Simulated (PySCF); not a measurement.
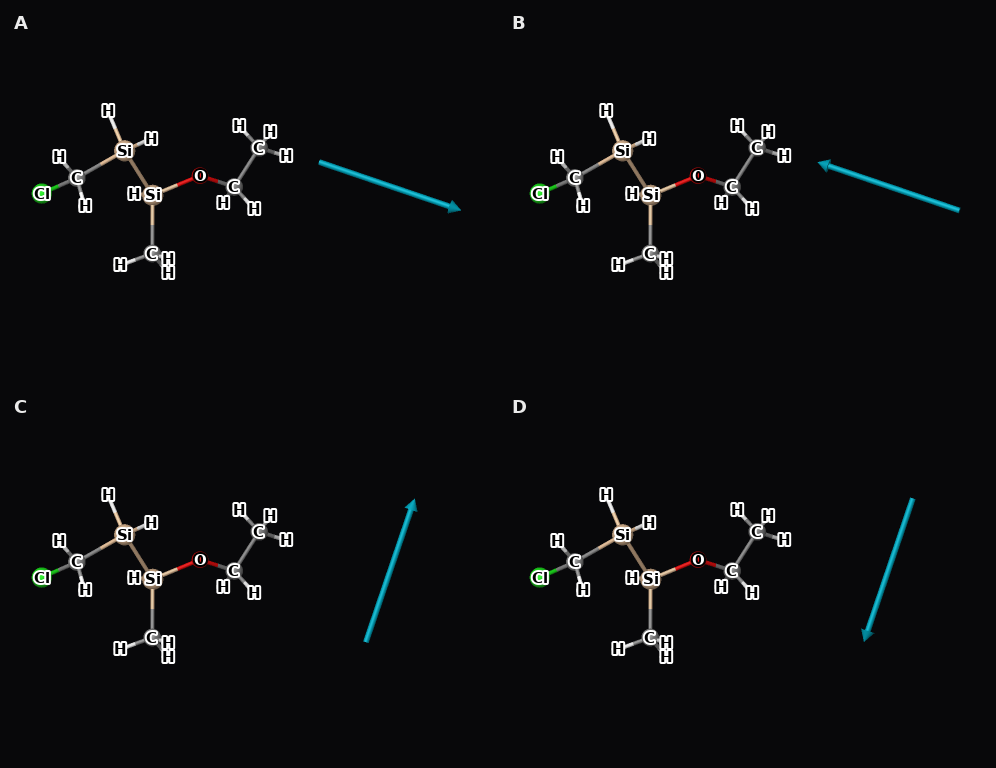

The same molecule four times, each with an arrow. Computed geometry: GFN2-xTB optimisation. No frequency run is at hand to confirm it as a minimum. Method: PBE0/pcSseg-1, gas phase (PySCF 2.14.0).

### Which arrow points along the dipole moment, from the negative to the positive end?

A. The dipole moment is 2.26 D.

The geometry is semi-empirical. Around Si such bond lengths and angles can be off by a tenth of an ångström or more and by several degrees, and values that hang on the shape move with them.

The PBE0/pcSseg-1 NMR shielding run behind this (21 atoms in its input) took 44 s on one thread of Intel Xeon 6975P-C, with a peak memory of 1.1 GiB. The host was shared with other jobs.
